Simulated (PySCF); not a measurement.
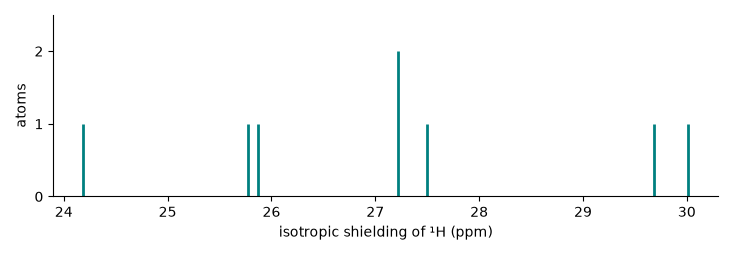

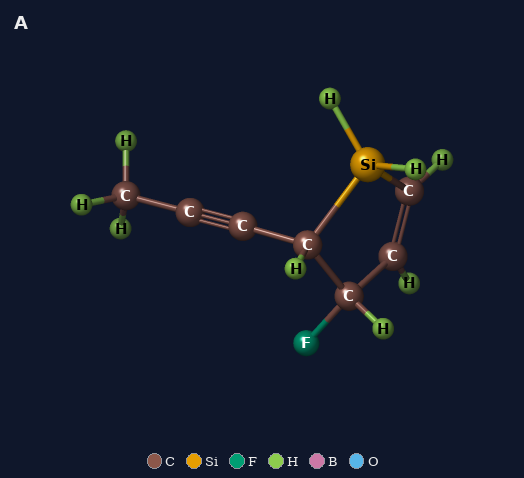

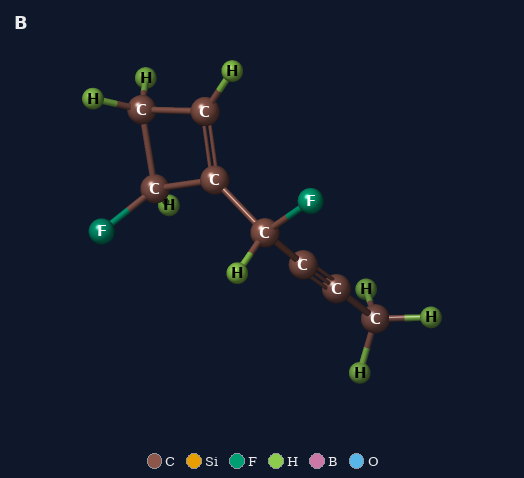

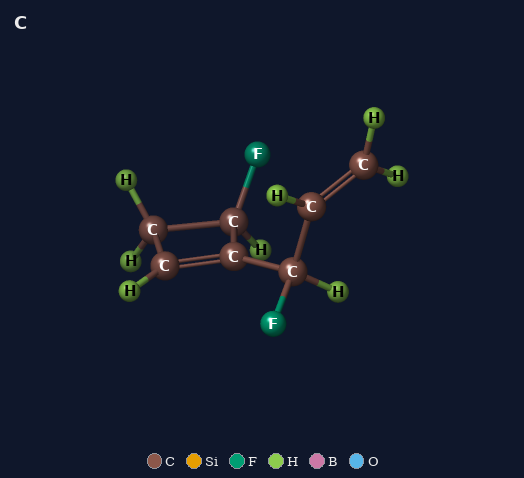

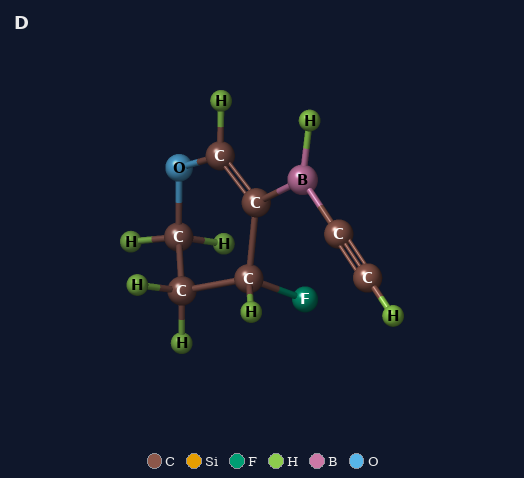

The sticks are computed shieldings of one of the molecules, for one fixed geometry (GFN2-xTB) with near-equal lines merged to their mean. Low shielding means a high chemical shift. Method: GIAO PBE0/pcSseg-1 NMR shielding, non-relativistic, gas phase (PySCF 2.14.0).

Match the spectrum to a structure.

D, `C#CBC1=COCC[C@H]1F`. Its 8 H atoms give lines at 24.19, 25.78, 25.87, 27.22 (2 atoms), 27.50, 29.68, 30.01 ppm.

The geometry is semi-empirical. Around B, Si such bond lengths and angles can be off by a tenth of an ångström or more and by several degrees, and values that hang on the shape move with them.

Time and hardware: 4 timed runs behind this (PBE0/pcSseg-1 NMR shielding; inputs of 17 to 18 atoms) took 60 to 92 s of wall time each, on one thread of Arm Neoverse N1. The hosts were shared with other jobs.
